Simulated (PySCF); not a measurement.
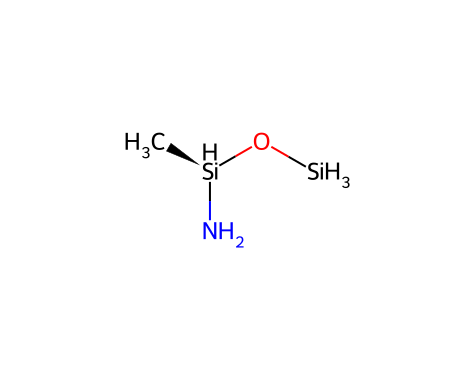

Structural formula above. The geometry was computed by an optimisation with PBE0-D3(BJ)/def2-SVP. No frequency run is at hand to confirm it as a minimum.

What does the molecule look like in three dimensions?

It has 14 atoms: 1 carbon, 9 hydrogen, 1 nitrogen, 1 oxygen and 2 silicon (CH9NOSi2). Its SMILES string is `C[Si@H](N)O[SiH3]`. It has no ring. Among its groups: Si–H bond, Si–O bond, Si–N bond. The point group is C1. Coordination, clear cases only: 1 C tetrahedral; 2 Si tetrahedral; 1 O bent.

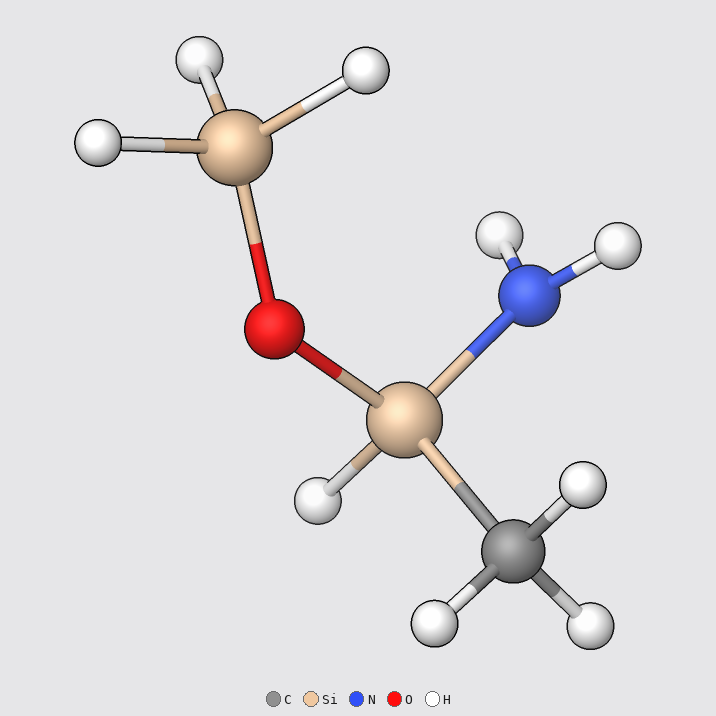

The PBE0-D3(BJ)/def2-SVP geometry optimisation behind this (14 atoms in its input) took 2.3 min on one thread of Arm Neoverse V1, with a peak memory of 0.5 GiB. The host was shared, so the time is rough.
